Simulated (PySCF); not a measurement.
The calculation's input:

```
{"job": {"kind": "uv", "xc": "CAM-B3LYP", "basis": "def2-SVPD", "nstates": 8, "ntriplets": 3}, "charge": 0, "multiplicity": 1}
C     -1.422248     1.237376     0.181673
C     -0.038874     0.676976     0.046500
C      1.044324     1.534472     0.031068
P      2.709457     1.061667    -0.115148
C      2.448517    -0.658725    -0.212906
N      1.312552    -1.307590    -0.180321
C      0.136976    -0.712793    -0.060896
C     -1.039496    -1.638382    -0.042672
H     -1.909077     0.839526     1.071641
H     -1.394214     2.322015     0.256275
H     -2.031115     0.963208    -0.679405
H      0.851477     2.598832     0.118550
H      3.324018    -1.294100    -0.312839
H     -1.593256    -1.538130     0.889701
H     -0.686527    -2.660570    -0.139748
H     -1.720114    -1.414838    -0.862884
```

Run with:

```sh
OMP_NUM_THREADS=1 python probes_run.py task.json out
```

Geometry: GFN2-xTB.

Computed with PySCF, CAM-B3LYP/def2-SVPD, SCF density, gas phase.

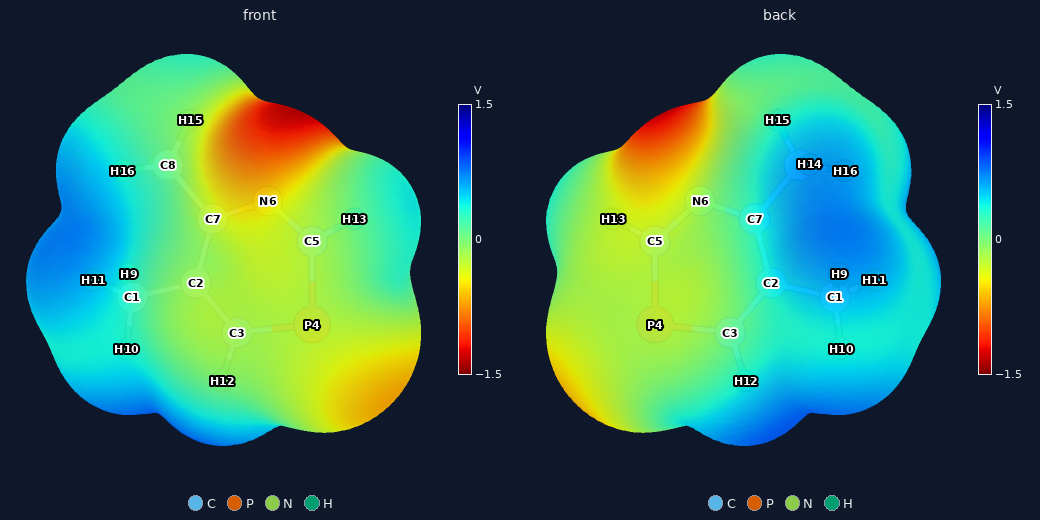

C6H8NP (SMILES Cc1cpcnc1C). The electrostatic potential painted on the density surface at 0.001 e/bohr³, seen from the front and from behind; red is negative and blue positive.

Which sites attract a positive test charge, and which a negative one?

A positive charge is drawn to the negative regions and a negative charge to the positive ones. The most negative region (about −1.3 V) lies over N6, the most positive (about +0.8 V) over H10 and H12. N6 is a likely acceptor of a hydrogen bond.

What dipole moment does the calculation give?

Its dipole moment is 2.48 D.

Run time: the TDDFT CAM-B3LYP/def2-SVPD run behind this (16 atoms in its input) took 2.3 min on one thread (processor not recorded).
